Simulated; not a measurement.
# Which band structure is which?

HgF₂, HgBr₂ and HgI₂ in single layers of one structure, each calculated with the PBE functional. They differ in one element alone, F, Br and I, which stand in one column of the periodic table. Each panel has its zero at its own valence-band top.

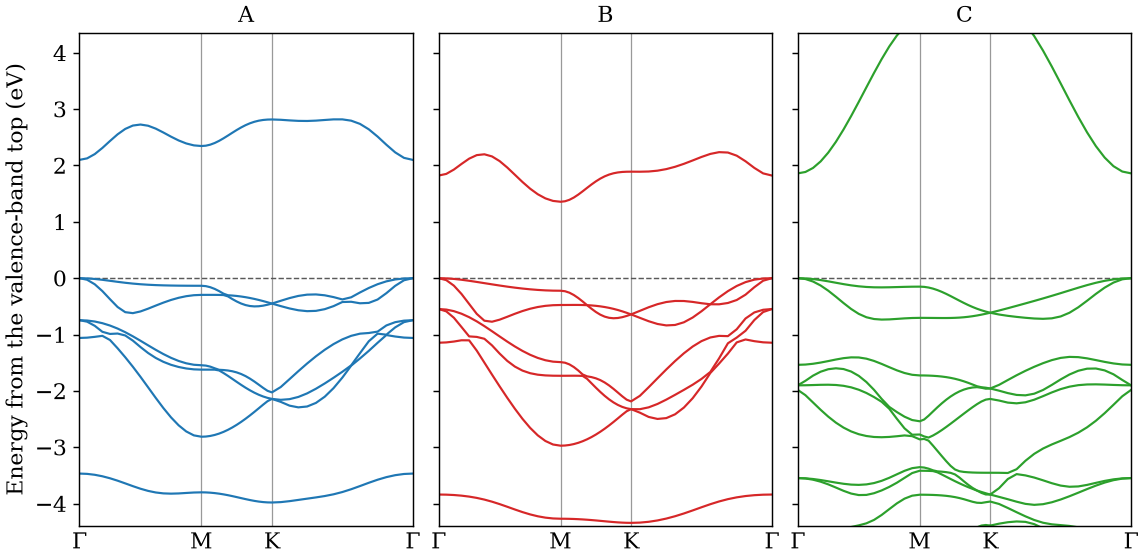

**Which panel shows which compound? In these runs the gaps are 1.86 eV for HgF₂, 2.10 eV for HgBr₂ and 1.36 eV for HgI₂.**

A is HgBr₂, B is HgI₂ and C is HgF₂.

```
compound  a (Å)  gap on the path (eV)      kind  valence top  conduction bottom
    HgF₂   3.67                  1.86    direct            Γ                  Γ
   HgBr₂   4.06                  2.10    direct            Γ                  Γ
    HgI₂   4.29                  1.36  indirect            Γ                  M
```

HgF₂ is direct, HgBr₂ is direct and HgI₂ is indirect. Spin–orbit coupling is left out, which matters most for the heaviest of them.

Measured cost of the runs behind these results (SCF, bands and DOS, PBE-D3(BJ), 3 atoms, k-mesh 18×18×1, cutoff 420 eV), on shared hosts:

| formula | hardware | wall time |
| --- | --- | --- |
| HgF2 | 2 threads of Intel Xeon Platinum 8488C (Sapphire Rapids) | 8.6 s |
| HgBr2 | 2 threads of Arm Neoverse V1 | 19 s |
| HgI2 | 2 threads of AMD EPYC 9R45 (Zen 5) | 9.9 s |
